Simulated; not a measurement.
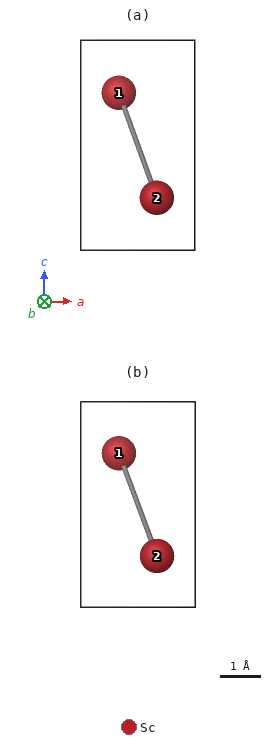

The structure of crystalline Sc (built on the hcp type) before (top) and after (bottom) a relaxation, at one scale.

A ball-and-stick model of the cell of the calculation, seen along the b axis.

All numbers below come from DFT PBE, scalar-relativistic, plane waves, PAW.

Input file:
```yaml
crystal:
  lattice:
    - [3.31, 0.0, 0.0]
    - [-1.655, 2.8665440865, 0.0]
    - [0.0, 0.0, 5.27614]
  atoms:
    - { symbol: Sc, position: [0.3333333333, 0.6666666667, 0.75] }
    - { symbol: Sc, position: [0.6666666667, 0.3333333333, 0.25] }
basis:
  ecutwfc: 600
  ecutrho_ratio: 5
kpoints:
  mp_grid: { grid: [14, 14, 8] }
hamiltonian:
  xc: pbe
scf:
  occupations: { method: gaussian, width: 0.05 }
output:
  forces: true
  stress: true
  eigenvalues: true
relax:
  f_tol: 0.01
  max_steps: 60
  cell: { stress_tol: 0.04 }
```

> Describe what moved and what it gained.

The energy falls by 3.3 meV per atom in 3 accepted moves (4 points after the start). All forces vanish by symmetry, so only the cell relaxes. The pressure goes from −0.82 to 0.00 GPa. At 1 point the geometry stayed and the basis and grid were re-selected for the new cell (energy shift of less than 0.05 meV per atom at most each time). The atoms keep their places relative to the cell (all moves are under 0.005 Å). Cell: a = b 3.310 → 3.319 Å (+0.3 %), c 5.276 → 5.160 Å (−2.2 %). Volume −1.7 %. Some distances before and after: Sc1–Sc2 3.258 → 3.214 Å, Sc1–Sc1 3.310 → 3.319 Å. The space group stays P6_3/mmc (No. 194).

Cost: a run of the PBE cell relaxation behind this (2 atoms in its input) needed 21 s of wall time on 2 threads (processor not recorded). The program was a development build.
